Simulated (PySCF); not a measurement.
## Run report: C$_{2}$H$_{4}$Cl$_{2}$, NMR shielding calculation

- system: C$_{2}$H$_{4}$Cl$_{2}$ (Ethane, 1,1-dichloro-), SMILES CC(Cl)Cl
- method: GIAO B3LYP/pcSseg-1 NMR shielding, non-relativistic, gas phase (PySCF 2.14.0)

The geometry comes from this level: GFN2-xTB, MD frame at 4482 fs, 350 K. Figures and captions count atoms from 1; the log counts them from 0 in places.

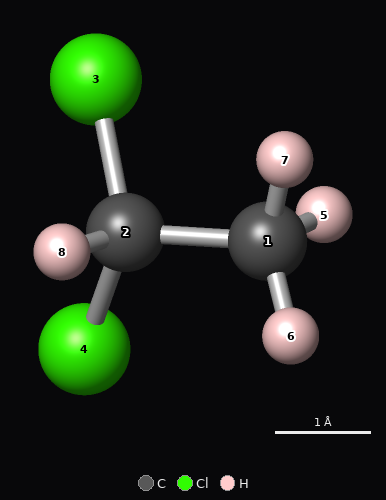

Figure 1. The structure as given in the input (ball-and-stick view, seen at a tilt; atoms are numbered from 1 in the order of the input). Bond lengths as drawn: C–C 1.55 Å, C–Cl 1.73 to 1.79 Å and C–H 1.08 to 1.10 Å.

### The input
```
{"job": {"kind": "nmr", "xc": "B3LYP", "basis": "pcSseg-1", "pop": false}, "charge": 0, "multiplicity": 1}
C     -0.933724    -0.990706    -0.706441
C     -2.217815    -1.539343    -1.381932
Cl    -3.580328    -0.796485    -0.628054
Cl    -2.195535    -1.284377    -3.158115
H     -0.945334     0.104155    -0.823516
H     -0.031602    -1.470305    -1.119094
H     -1.110042    -1.075880     0.361870
H     -2.325815    -2.608469    -1.271302
```

The first line tells a small driver script what to run in PySCF; the rest is the geometry in Å.

Launch command:
```bash
OMP_NUM_THREADS=1 python <driver script> task.json out
```

### The program's output
```
coarse grid: 7904 points
cycle   1  E = -998.9447148242  dE =  2.951e-01  |g| = 3.762e-01  |ddm| = 2.419e+00
cycle   2  E = -998.9106640801  dE =  3.405e-02  |g| = 5.552e-01  |ddm| = 7.900e-01
cycle   3  E = -998.9801340295  dE = -6.947e-02  |g| = 6.401e-02  |ddm| = 4.517e-01
cycle   4  E = -998.9810163861  dE = -8.824e-04  |g| = 2.566e-02  |ddm| = 7.144e-02
cycle   5  E = -998.9811757262  dE = -1.593e-04  |g| = 5.447e-03  |ddm| = 2.552e-02
cycle   6  E = -998.9811827891  dE = -7.063e-06  |g| = 9.678e-04  |ddm| = 6.710e-03
final grid: 67400 points
cycle   7  E = -999.0007382468  dE = -1.434e-05  |g| = 4.916e-03  |ddm| = 1.334e-02
cycle   8  E = -999.0007326322  dE =  5.615e-06  |g| = 6.845e-03  |ddm| = 8.951e-03
cycle   9  E = -999.0007440134  dE = -1.138e-05  |g| = 7.430e-04  |ddm| = 5.873e-03
cycle  10  E = -999.0007441443  dE = -1.309e-07  |g| = 1.743e-04  |ddm| = 7.603e-04
cycle  11  E = -999.0007441512  dE = -6.857e-09  |g| = 3.369e-05  |ddm| = 1.312e-04
cycle  12  E = -999.0007441514  dE = -2.656e-10  |g| = 5.540e-06  |ddm| = 3.253e-05
```

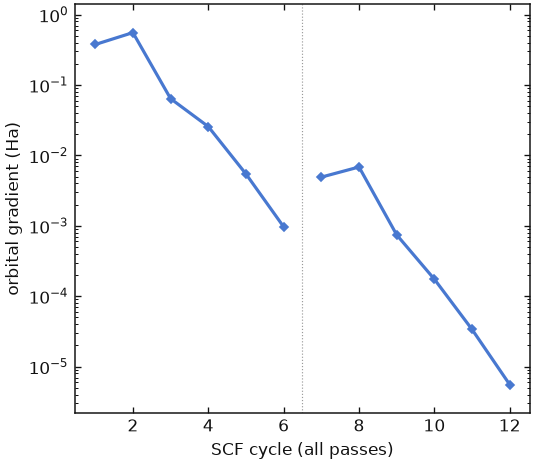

Figure 2. Convergence of the self-consistent field: orbital gradient against the SCF cycle. The dotted line marks the change from a coarse to the final integration grid. The first 6 cycles use a coarse grid, the final grid takes over at cycle 7, and the field converges after 12 cycles in all.

```
converged SCF energy = -999.0007441514

GIAO shielding tensors (ppm)
atom      isotropic    diamagn.    paramagn.     s11        s22        s33       span
  0 C      140.321     246.295    -105.975    109.471    131.874    179.616     70.145
  1 C       98.366     243.310    -144.945     54.476    114.293    126.328     71.852
  2 Cl     681.669    1144.775    -463.105    427.281    625.819    991.909    564.628
  3 Cl     651.906    1144.139    -492.233    376.521    551.759   1027.437    650.916
  4 H       29.304      28.963       0.341     27.322     28.064     32.524      5.202
  5 H       29.379      29.183       0.196     25.206     26.911     36.020     10.814
  6 H       29.887      30.138      -0.252     25.727     28.442     35.491      9.764
  7 H       26.011      26.962      -0.951     21.169     26.438     30.428      9.259
```

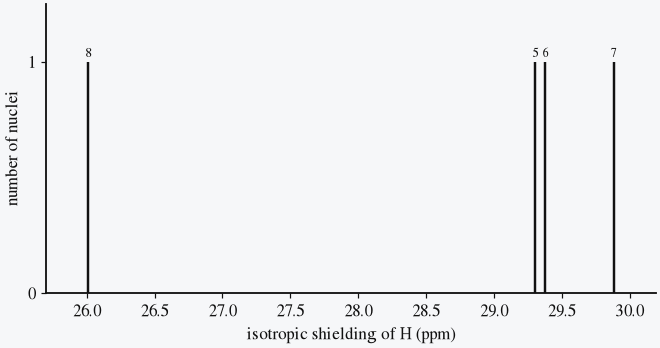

Figure 3. Isotropic shieldings of the hydrogen nuclei in this fixed geometry, labelled by atom number; shielding grows to the right, so chemical shift grows to the left. The least shielded is H8 (26.0 ppm), the most shielded H7 (29.9 ppm).

### Summary

- outcome: converged
- total energy: −999.000744 hartree
- HOMO: −8.36 eV
- LUMO: −0.09 eV
- dipole moment: 1.99 D
- isotropic shielding, C: 98.4 to 140.3 ppm
- isotropic shielding, Cl: 651.9 to 681.7 ppm
- isotropic shielding, H: 26.0 to 29.9 ppm
- hardware: 1 CPU thread, shared host
- wall time: 4.2 s
- peak memory: 0.48 GiB

Hardware used: one thread of Intel Xeon Platinum 8581C. The machine was shared with other jobs.
